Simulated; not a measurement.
## Zr2CCl2 MXene bilayer (AA) in a perpendicular field

Aim: how the Zr2CCl2 MXene bilayer (AA) screens a field along its normal, and what the field does to its bands. A positive field points along +c.

Method: plane-wave DFT, PBEsol-D3(BJ), built-in PAW, in the first sound run; inputs show where later runs differ.

**1. Set-up**

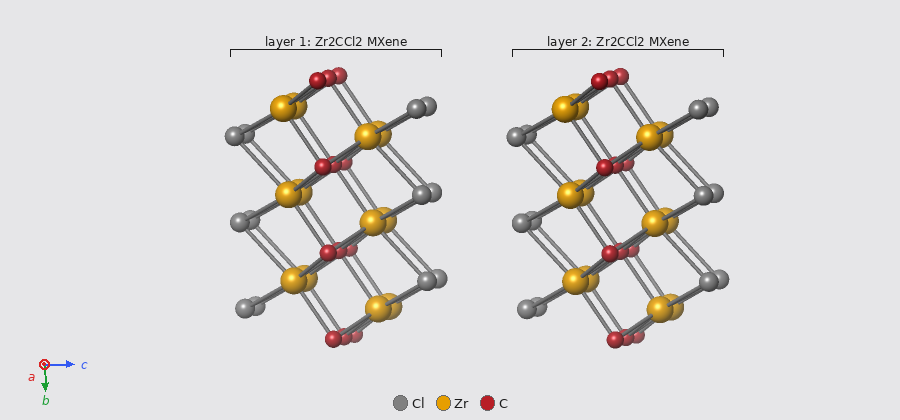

Start, viewed from the side, with the c axis across the page; chlorine grey, zirconium orange, carbon red. 2×3×1 cells are drawn. Some periodic images of atoms are drawn too.

The cell holds 10 atoms: 4 Cl, 4 Zr and 2 C. Its edges and angles: a = 3.289 Å, b = 3.289 Å, c = 61.766 Å, α = 90.0°, β = 90.0°, γ = 120.0°. Regions: layer 1: Zr2CCl2 MXene, 5 atoms (2 Cl, 2 Zr and 1 C); layer 2: Zr2CCl2 MXene, 5 atoms (2 Cl, 2 Zr and 1 C). Vacuum lies along c.

**2. Relaxation**

The starting cell is a guess, so the in-plane lattice and the atoms are relaxed first, with the slab cut off from its images along the normal.

File input.yaml:

```yaml
crystal:
  lattice:
    - [3.289, 0.0, 0.0]
    - [-1.6445, 2.848357553, 0.0]
    - [0.0, 0.0, 61.7656770306]
  atoms:
    - { symbol: Cl, position: [0.3333333333, 0.6666666667, 0.3756131417] }
    - { symbol: Zr, position: [0.6666666667, 0.3333333333, 0.4042482603] }
    - { symbol: C, position: [0.0, 0.0, 0.4252591491] }
    - { symbol: Zr, position: [0.3333333333, 0.6666666667, 0.4462700379] }
    - { symbol: Cl, position: [0.6666666667, 0.3333333333, 0.4749051565] }
    - { symbol: Cl, position: [0.3333333333, 0.6666666667, 0.5250948435] }
    - { symbol: Zr, position: [0.6666666667, 0.3333333333, 0.5537299621] }
    - { symbol: C, position: [0.0, 0.0, 0.5747408509] }
    - { symbol: Zr, position: [0.3333333333, 0.6666666667, 0.5957517397] }
    - { symbol: Cl, position: [0.6666666667, 0.3333333333, 0.6243868583] }
  periodic: [true, true, false]
kpoints:
  mp_grid: { grid: [12, 12, 1] }
hamiltonian:
  xc: pbesol
  dispersion: d3bj
scf:
  occupations: { method: fermi_dirac, width: 0.05 }
  convergence: { dr2_threshold: 1.0e-09 }
relax:
  f_tol: 0.004
  max_steps: 90
  cell: {}
output:
  write_potential: true
  write_density: true
  volumetric_format: npy
```

Command:

```bash
dft run input.yaml --threads 4 --pin off --max-ram 12288MiB --backend cpu --events-out ev --progress --plain --runs-dir out
```

Numbers of over 12 decimals in the logs are rounded to 6 here.

Log:

```text
Warning: relax.cell: scf.convergence.dr2_threshold = 1e-9 eV is looser than the 1.55420063816e-10 eV advised for a relaxation that steers and ends on the stress (1e-10 eV for each atom of the cell: 10, times the square of relax.cell.stress_2d_tol = 0.05 N/m over 25.4 Å (the atoms' height at the walk's start and 5 Å past either face), 1.971e-2 GPa, over a crystal's default 0.05). What an SCF threshold leaves in a stress goes as its square root, and in the free energy as the threshold itself, and one threshold admits the most on a small cell: [figures from the program's tests cut] Set scf.convergence.dr2_threshold to 1.55420063816e-10 eV or tighter. [rest of the remark cut]
Engine: dft, x86_64-unknown-linux-gnu
Pseudopotentials: kind: paw
Pseudopotential: Cl, paw, valence charge 7, recommended cutoff 420 eV (normal), Cl.paw
Pseudopotential: Zr, paw, valence charge 12, recommended cutoff 420 eV (normal), Zr.paw
Pseudopotential: C, paw, valence charge 4, recommended cutoff 420 eV (normal), C.paw
Functional definition: PBEsol
  exchange = pbesol_x
  correlation = pbesol_c
Crystal: 10 atoms, lattice volume = 578.636 Å³
Basis set: ecut = 420 eV, 11499 PW (Γ), exchange–correlation on 48×48×864 points (8 copies of the dense FFT grid, shifted against one another)
Bands: 52, of which v1, the nominal top of the filled ones, is band 42 counted from 1 (41 counted from 0)
Symmetry: 12 space group operations
Space group: P-3m1 (ITA 164), of the structure as read, at distance tolerance 8.3e-5 Å
k-points: 19 of 144
Non-local potential: Cl, projectors of the file, l = 0: 2, l = 1: 2, l = 2: 2
Non-local potential: Zr, projectors of the file, l = 0: 3, l = 1: 2, l = 2: 2, l = 3: 2
Non-local potential: C, projectors of the file, l = 0: 2, l = 1: 2, l = 2: 1
PAW form: soft (Blöchl's): semilocal exchange-correlation on the pseudo side does not see the compensation charge
PAW frozen core: Cl, regenerated for the run's functional, and the local potential with it (the file was generated under x = pbe(κ = 0.804, μ = 0.219515), c = pbe(β = 0.066725))
PAW frozen core: Zr, regenerated for the run's functional, and the local potential with it (the file was generated under x = pbe(κ = 0.804, μ = 0.219515), c = pbe(β = 0.066725))
PAW frozen core: C, regenerated for the run's functional, and the local potential with it (the file was generated under x = pbe(κ = 0.804, μ = 0.219515), c = pbe(β = 0.066725))
PAW one-centre angular grid: Cl, 110 points (default); XC on 64 Gauss nodes
PAW one-centre angular grid: Zr, 590 points (default); XC on 64 Gauss nodes
PAW one-centre angular grid: C, 110 points (default); XC on 64 Gauss nodes
Initial density: superposition of atomic densities (neutral atoms: chi_scale 0, normalization atom), corrected by the library's trained network
Initial wavefunctions: pseudopotential atomic-orbital guess
Functional: x = pbesol(κ = 0.804, μ = 0.123457), c = pbesol(β = 0.046)
SCF iter   1: F=—  HF=-21269.490055 eV  |F-HF|=—  |Δ(HF+E_count)|=         —  Δρ=3.75e-3  dr2=4.40e-1  ethr=1.77e-3  ⟨swp⟩=12.1  Hψ=6173  notcnv=0  defer=11
preconditioner: auto → LDOS  [metal: Δε(μ)=0.071 eV  Ē_g=9.037 eV  σ=0.050 eV  W_gap=0.32  n_scr=38 (ndim 8)  ℏωp=11.1 eV  f_vac=0.696  D(μ)=3.20/eV (n_scr^D=18)  β→1.0]
SCF iter   2: F=—  HF=-21269.431984 eV  |F-HF|=—  |Δ(HF+E_count)|=   5.81e-2  Δρ=2.34e-3  dr2=7.26e-2  ethr=5.24e-4  ⟨swp⟩=3.9  Hψ=2018  notcnv=0  defer=64
SCF iter   3: F=—  HF=-21269.417395 eV  |F-HF|=—  |Δ(HF+E_count)|=   1.46e-2  Δρ=8.03e-4  dr2=7.37e-3  ethr=8.65e-5  ⟨swp⟩=3.4  Hψ=2106  notcnv=0  defer=64
SCF iter   4: F=—  HF=-21269.415675 eV  |F-HF|=—  |Δ(HF+E_count)|=   1.72e-3  Δρ=1.43e-4  dr2=1.46e-4  ethr=8.78e-6  ⟨swp⟩=3.3  Hψ=1991  notcnv=0  defer=64
SCF iter   5: F=—  HF=-21269.415688 eV  |F-HF|=—  |Δ(HF+E_count)|=   1.36e-5  Δρ=5.21e-5  dr2=1.51e-5  ethr=1.74e-7  ⟨swp⟩=3.5  Hψ=2197  notcnv=0  defer=64
SCF iter   6: F=—  HF=-21269.415697 eV  |F-HF|=—  |Δ(HF+E_count)|=   8.81e-6  Δρ=1.87e-5  dr2=2.15e-6  ethr=1.79e-8  ⟨swp⟩=3.1  Hψ=2098  notcnv=0  defer=64
SCF iter   7: F=—  HF=-21269.415718 eV  |F-HF|=—  |Δ(HF+E_count)|=   2.11e-5  Δρ=4.21e-6  dr2=6.61e-8  ethr=2.55e-9  ⟨swp⟩=3.0  Hψ=1853  notcnv=0  defer=64
SCF iter   8: F=—  HF=-21269.415719 eV  |F-HF|=—  |Δ(HF+E_count)|=   1.71e-7  Δρ=1.71e-6  dr2=2.42e-8  ethr=7.87e-11  ⟨swp⟩=3.5  Hψ=2413  notcnv=0  defer=64
SCF iter   9: F=-21269.415719 eV  HF=-21269.415719 eV  |F-HF|=9.89e-9  |Δ(HF+E_count)|=   1.09e-8  Δρ=4.25e-7  dr2=6.81e-10  ethr=1.19e-12  ⟨swp⟩=11.0  Hψ=9482  notcnv=0
SCF 1 converged in 9 iterations: F = -21269.415719 eV  dr2 = 6.81e-10
  greatest PAW one-centre occupation: 0.996 electrons in one spin orbital (limit 2), on the Zr atom at site 6 (counted from 0), in its partial waves of l = 0
relax step   1: F+E_penalty+E_count = -21269.41571859 eV  Δ(F+E_penalty+E_count) = +0.000e0 eV  max|allowed force component| = 1.573e0 eV/Å  Δτ_max = 0.0000 Å  P = +5.446 N/m  Ω = 578.636 Å³  fix = [c, alpha, beta]  reactions: c +0.000 N/m  (9 SCF iters, accepted)
Crystal: 10 atoms, lattice volume = 607.189 Å³
Basis set: ecut = 420 eV, 11991 PW (Γ), exchange–correlation on 48×48×864 points (8 copies of the dense FFT grid, shifted against one another)
Initial density: handed on by an earlier stage of this run
Initial wavefunctions: those handed on with the density
iter 1 solved again at ethr=4.12e-4 eV; its pass at ethr=3.10e-3 eV (dr2=3.46e-1 eV) is discarded
SCF iter   1: F=—  HF=-21269.566559 eV  |F-HF|=—  |Δ(HF+E_count)|=         —  Δρ=7.57e-3  dr2=3.63e-1  ethr=4.12e-4  ⟨swp⟩=3.4  Hψ=7162  notcnv=0
preconditioner: auto → LDOS  [insulator: Δε(μ)=0.149 eV  Ē_g=9.095 eV  σ=0.050 eV  W_gap=0.59  n_scr=38 (ndim 8)  ℏωp=10.9 eV  f_vac=0.705  D(μ)=1.18/eV (n_scr^D=10)  ε∞_Penn≈2.4  β→1.0]
SCF iter   2: F=—  HF=-21269.694637 eV  |F-HF|=—  |Δ(HF+E_count)|=   1.28e-1  Δρ=9.25e-3  dr2=8.79e-1  ethr=4.12e-4  ⟨swp⟩=5.5  Hψ=2498  notcnv=0  recentre
SCF iter   3: F=—  HF=-21269.488725 eV  |F-HF|=—  |Δ(HF+E_count)|=   2.06e-1  Δρ=2.71e-3  dr2=5.17e-2  ethr=4.12e-4  ⟨swp⟩=4.0  Hψ=2270  notcnv=0  defer=48
SCF iter   4: F=—  HF=-21269.481508 eV  |F-HF|=—  |Δ(HF+E_count)|=   7.22e-3  Δρ=5.62e-4  dr2=3.83e-3  ethr=6.16e-5  ⟨swp⟩=3.1  Hψ=1884  notcnv=0  defer=48
SCF iter   5: F=—  HF=-21269.480627 eV  |F-HF|=—  |Δ(HF+E_count)|=   8.80e-4  Δρ=2.32e-4  dr2=2.57e-4  ethr=4.56e-6  ⟨swp⟩=2.7  Hψ=1716  notcnv=0  defer=48
SCF iter   6: F=—  HF=-21269.480668 eV  |F-HF|=—  |Δ(HF+E_count)|=   4.04e-5  Δρ=9.91e-5  dr2=1.36e-4  ethr=3.06e-7  ⟨swp⟩=3.2  Hψ=2202  notcnv=0  defer=48
[...]
[... from here on, the SCF cycles and remarks between the steps are left out ...]
relax step   4: F+E_penalty+E_count = -21269.79619872 eV  Δ(F+E_penalty+E_count) = -2.407e-2 eV  max|allowed force component| = 1.105e-1 eV/Å  Δτ_max = 0.1846 Å  P = +0.207 N/m  Ω = 606.161 Å³  energy of the carried Pulay correction = -3.504e-3 eV  fix = [c, alpha, beta]  reactions: c +0.000 N/m  (11 SCF iters, accepted)
relax step   5: F+E_penalty+E_count = -21269.79824258 eV  Δ(F+E_penalty+E_count) = -2.044e-3 eV  max|allowed force component| = 7.674e-2 eV/Å  Δτ_max = 0.0705 Å  P = -0.031 N/m  Ω = 608.490 Å³  energy of the carried Pulay correction = -3.793e-3 eV  fix = [c, alpha, beta]  reactions: c -0.000 N/m  (9 SCF iters, accepted)
relax step   6: F+E_penalty+E_count = -21269.79993977 eV  Δ(F+E_penalty+E_count) = -1.697e-3 eV  max|allowed force component| = 7.071e-3 eV/Å  Δτ_max = 0.0240 Å  P = +0.036 N/m  Ω = 607.543 Å³  energy of the carried Pulay correction = -3.675e-3 eV  fix = [c, alpha, beta]  reactions: c +0.000 N/m  (8 SCF iters, accepted)
relax step   7: F+E_penalty+E_count = -21269.79995978 eV  Δ(F+E_penalty+E_count) = -2.000e-5 eV  max|allowed force component| = 4.343e-3 eV/Å  Δτ_max = 0.0045 Å  P = +0.012 N/m  Ω = 607.588 Å³  energy of the carried Pulay correction = -3.681e-3 eV  fix = [c, alpha, beta]  reactions: c +0.000 N/m  (7 SCF iters, accepted)
relax step   8: F+E_penalty+E_count = -21269.79996067 eV  Δ(F+E_penalty+E_count) = -8.865e-7 eV  max|allowed force component| = 3.557e-3 eV/Å  Δτ_max = 0.0005 Å  P = +0.008 N/m  Ω = 607.590 Å³  energy of the carried Pulay correction = -3.681e-3 eV  fix = [c, alpha, beta]  reactions: c +0.000 N/m  (5 SCF iters, accepted)
relax step   9: F+E_penalty+E_count = -21269.80465727 eV  Δ(F+E_penalty+E_count) = -4.697e-3 eV  max|allowed force component| = 3.559e-3 eV/Å  Δτ_max = 0.0000 Å  P = +0.079 N/m  Ω = 607.590 Å³  fix = [c, alpha, beta]  reactions: c +0.000 N/m  stress off target by 7.86e-2 N/m on what of the cell is left free  SCF on the basis re-selected at this cell (its energy is not comparable with the rows above)  (6 SCF iters)
relax step  10: F+E_penalty+E_count = -21269.80464249 eV  Δ(F+E_penalty+E_count) = +1.479e-5 eV  max|allowed force component| = 2.249e-4 eV/Å  Δτ_max = 0.0004 Å  P = +0.002 N/m  Ω = 607.792 Å³  energy of the carried Pulay correction = -2.407e-5 eV  fix = [c, alpha, beta]  reactions: c +0.000 N/m  (6 SCF iters, accepted)
iter 1 solved again at ethr=9.26e-8 eV; its pass at ethr=3.10e-3 eV (dr2=7.78e-5 eV) is discarded
SCF iter   1: F=—  HF=-21269.804667 eV  |F-HF|=—  |Δ(HF+E_count)|=         —  Δρ=9.73e-7  dr2=1.83e-9  ethr=9.26e-8  ⟨swp⟩=7.4  Hψ=11388  notcnv=0
eigensolver tolerance schedule: the retry pair's looser diagonalisation over-reported the residual by 42515.21 of it (diagonalisation noise at an unbounded share of the residual, at the tolerance the schedule requests for it); recorded, not acted on — ethr = c·dr2/N_el stays at c = 1.0e-1
preconditioner: auto → LDOS  [metal: Δε(μ)=0.119 eV  Ē_g=9.130 eV  σ=0.050 eV  W_gap=0.45  n_scr=38 (ndim 8)  ℏωp=10.9 eV  f_vac=0.709  D(μ)=2.29/eV (n_scr^D=16)  β→1.0]
SCF iter   2: F=—  HF=-21269.804671 eV  |F-HF|=—  |Δ(HF+E_count)|=   3.84e-6  Δρ=8.57e-7  dr2=4.77e-9  ethr=2.18e-12  ⟨swp⟩=7.1  Hψ=4902  notcnv=0
SCF iter   3: F=-21269.804671 eV  HF=-21269.804671 eV  |F-HF|=2.87e-10  |Δ(HF+E_count)|=   1.86e-9  Δρ=3.24e-7  dr2=3.00e-10  ethr=1.19e-12  ⟨swp⟩=16.3  Hψ=9503  notcnv=0
SCF 11 converged in 3 iterations: F = -21269.804671 eV  dr2 = 3.00e-10
relax step  11: F+E_penalty+E_count = -21269.80467097 eV  Δ(F+E_penalty+E_count) = -2.848e-5 eV  max|allowed force component| = 2.323e-4 eV/Å  Δτ_max = 0.0000 Å  P = +0.003 N/m  Ω = 607.792 Å³  fix = [c, alpha, beta]  reactions: c +0.000 N/m  stress off target by 2.65e-3 N/m on what of the cell is left free  SCF on the basis re-selected at this cell (its energy is not comparable with the rows above)  (3 SCF iters)
basis re-selected at this cell: Δ(F+E_penalty+E_count) = -2.848e-5 eV, ΔP = +0.000 N/m vs the last step (what re-selecting the basis moved, of the pressure what is left beyond the Pulay correction that the steps carried, after the strain that the cell walked since its last selection, with what the two solves' SCF thresholds leave and, on support functions, any second-order correction that the steps lacked; it is no m [...]
SCF converged after 3 iterations
Free energy (F): -21269.804671 eV
Harris-Foulkes:  -21269.804671 eV  (|F-HF|=2.87e-10)
Internal energy: -21269.784823 eV  (E = F + TS)
E sigma→0 (E₀):  -21269.794747 eV
Entropy (-TS):   -0.019848 eV (-1.985 meV/atom)
Fermi energy:    -4.260003 eV
--- Per-component energies (eV) ---
  E_band       = -1755.088300
  E_kinetic    = 2169.164510
  E_local      = -647555.745568  (includes V_loc(G=0)·N_el)
  E_nonlocal   = 490.876803
  E_hartree    = 322422.395020
  E_xc         = -1170.539080
  E_vxc        = -1378.106167  (∫ρ·V_xc dr)
  E_paw        = -14356.179541  (= ΣΔE_a)
  E_vpaw       = -326.066489  (= ΣTr[D̂ρ^β])
  E_aug_tail   = 0.000486  (compensation charges beyond the density's cutoff)
  E_ewald      = 316732.152162
  E_disp       = -2.928427  (pairwise vdW)
  E_core_change = 1.018811  (= ΣΔE_core)
  E_smearing   = -0.019848  (= −TS)
  E_closure    = -0.000000  (closes the sum)
  Σ components = -21269.804671   (vs F -21269.804671, Δ=0.00e0)
--- Forces (eV/Å), atoms counted from 1 ---
  atom   1  Cl     0.00000000     0.00000000     0.00006777
  atom   2  Zr    -0.00000000    -0.00000000    -0.00008026
  atom   3  C      0.00000000     0.00000000     0.00007565
  atom   4  Zr     0.00000000     0.00000000     0.00023232
  atom   5  Cl    -0.00000000    -0.00000000    -0.00017520
  atom   6  Cl     0.00000000     0.00000000     0.00017520
  atom   7  Zr     0.00000000    -0.00000000    -0.00023232
  atom   8  C      0.00000000    -0.00000000    -0.00007565
  atom   9  Zr     0.00000000     0.00000000     0.00008026
  atom  10  Cl    -0.00000000    -0.00000000    -0.00006777
  max |Σ_I F_I| component: 2.80e-17 eV/Å
--- 2D stress c σ (N/m, compression-positive) ---
        0.002655       0.000000      -0.000000
        0.000000       0.002655       0.000000
       -0.000000       0.000000       0.000000
  P = ½ c Tr σ = 0.0027 N/m
--- Band table (eV; the first three rows and the last of 19) ---
  k-point 0: bands = [... 38 lower, -6.8722, -6.8722, -4.2055, -4.2055, -4.1990, -4.1990, -3.8245, -3.8023, ... 6 higher]
  k-point 1: bands = [... 38 lower, -6.9937, -6.9543, -4.4244, -4.4136, -4.0474, -4.0378, -3.7531, -3.7093, ... 6 higher]
  k-point 2: bands = [... 38 lower, -7.1308, -7.0952, -4.9801, -4.9487, -3.6212, -3.6077, -3.5481, -3.4571, ... 6 higher]
  k-point 18: bands = [... 38 lower, -7.2635, -7.2585, -3.7557, -3.6093, -3.1979, -3.1979, -3.1828, -3.1828, ... 6 higher]
  the weakly bound empty levels are not read free of the cell's end (no_gap_told)
--- Relaxed structure (9 steps of the walk, 9 accepted, 2 SCFs on fresh bases) ---
  F+E_penalty+E_count = -21269.80467097 eV   max|allowed force component| = 2.323e-4 eV/Å   (the final SCF, on the basis selected at the relaxed cell)
  cell:  # Å, volume = 607.7917 Å³
    - [3.370843, 0.0, 0]
    - [-1.685421, 2.919235, 0]
    - [0, 0, 61.7656770306]
  atoms:
    - { symbol: Cl, position: [0.333333, 0.666667, 0.381365] }
    - { symbol: Zr, position: [0.666667, 0.333333, 0.410049] }
    - { symbol: C, position: [9.935687101931103e-18, 0, 0.429386] }
    - { symbol: Zr, position: [0.333333, 0.666667, 0.448739] }
    - { symbol: Cl, position: [0.666667, 0.333333, 0.477234] }
    - { symbol: Cl, position: [0.333333, 0.666667, 0.522766] }
    - { symbol: Zr, position: [0.666667, 0.333333, 0.551261] }
    - { symbol: C, position: [-9.935687101931103e-18, 0, 0.570614] }
    - { symbol: Zr, position: [0.333333, 0.666667, 0.589951] }
    - { symbol: Cl, position: [0.666667, 0.333333, 0.618635] }
```

The job ended after 1.8 min (4 threads of Intel Xeon Platinum 8375C at 2.90GHz (Ice Lake), shared host; peak memory 1.6 GiB; 6.7 min of CPU time).

Step by step:

| step | energy less that of the first step (eV) | largest force component (eV/Å) | volume (Å³) |
| --- | --- | --- | --- |
| 1 | 0.0000 | 1.5732 | 578.64 |
| 2 | -0.0649 | 2.1609 | 607.19 |
| 3 | -0.3564 | 0.3235 | 601.12 |
| 4 | -0.3805 | 0.1105 | 606.16 |
| 5 | -0.3825 | 0.0767 | 608.49 |
| 6 | -0.3842 | 0.0071 | 607.54 |
| 7 | -0.3842 | 0.0043 | 607.59 |
| 8 | -0.3842 | 0.0036 | 607.59 |
| 9* | -0.3889 | 0.0036 | 607.59 |
| 10 | -0.3889 | 0.0002 | 607.79 |
| 11* | -0.3890 | 0.0002 | 607.79 |

Relaxation steps marked * repeat the geometry before them on a plane-wave basis chosen anew for their cell, so energy and pressure can jump there.

The run keeps the 12 symmetry operations that it works with, so distortions that break them were not tested.

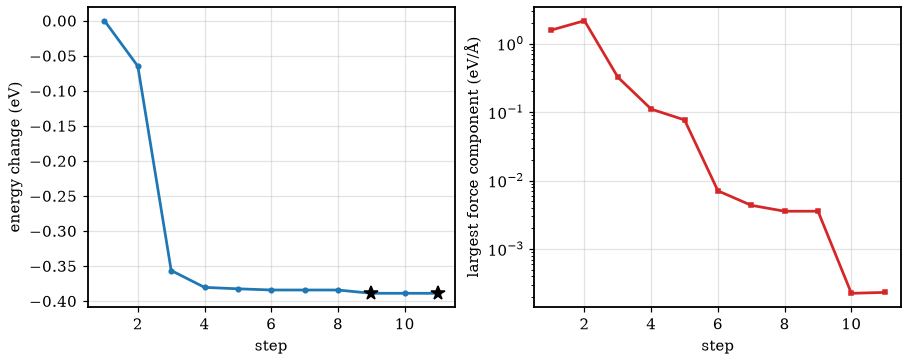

Energy and largest force along the relaxation. Stars mark steps on a basis chosen anew.

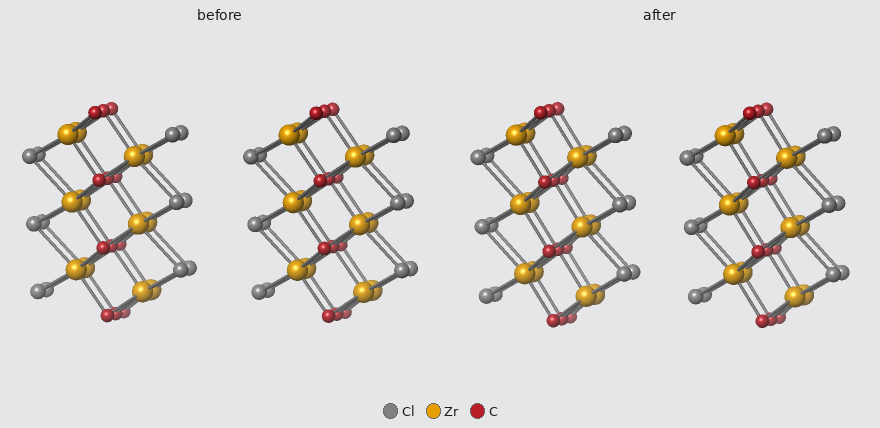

The structure before and after the relaxation, drawn at the same scale.

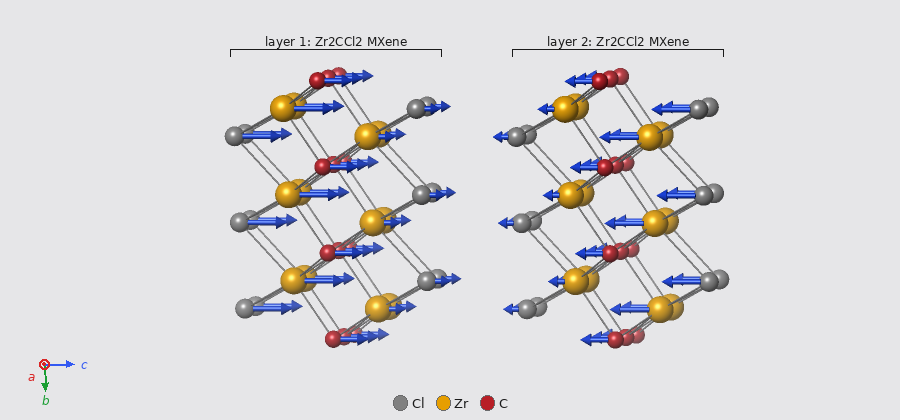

Displacements in the relaxation, exaggerated, measured against the changing cell; the longest in the cell stands for 0.36 Å. 2×3×1 cells are drawn. Some periodic images of atoms are drawn too.

| cell as run | before | after | change |
| --- | --- | --- | --- |
| a (Å) | 3.289 | 3.371 | +2.5 % |
| b (Å) | 3.289 | 3.371 | +2.5 % |

The atoms that moved most (Å, along periodic axes as changes of fractional coordinates times the final cell, across vacuum about the mean position):

| atom | dx | dy | dz | length |
| --- | --- | --- | --- | --- |
| Zr9 | 0.000 | 0.000 | -0.358 | 0.358 |
| Zr2 | 0.000 | 0.000 | 0.358 | 0.358 |
| Cl1 | 0.000 | 0.000 | 0.355 | 0.355 |
| Cl10 | 0.000 | 0.000 | -0.355 | 0.355 |
| C3 | 0.000 | 0.000 | 0.255 | 0.255 |
| C8 | 0.000 | 0.000 | -0.255 | 0.255 |
| Zr4 | 0.000 | 0.000 | 0.152 | 0.152 |
| Zr7 | 0.000 | 0.000 | -0.152 | 0.152 |

Numbers from this step:

```
energy at zero smearing : -21269.7947 eV
```

The lattice constant a goes from 3.289 to 3.371 Å.

[end of part 1 of 4]

[Logs are printed without paths, hosts, clocks, repeated set-up lines and the standing remarks that a program may print on its own settings, such as how far it seeks lower states.]

[Hosts, paths, dates, database ids (printed as entryN), source tags and the programs' standing remarks are cut or masked in the printed files.]

[Maps of the electrostatic potential energy from the program leave out the sawtooth potential of an applied field or a dipole correction, so their vacuum need not be flat; planar profiles and work functions include it.]
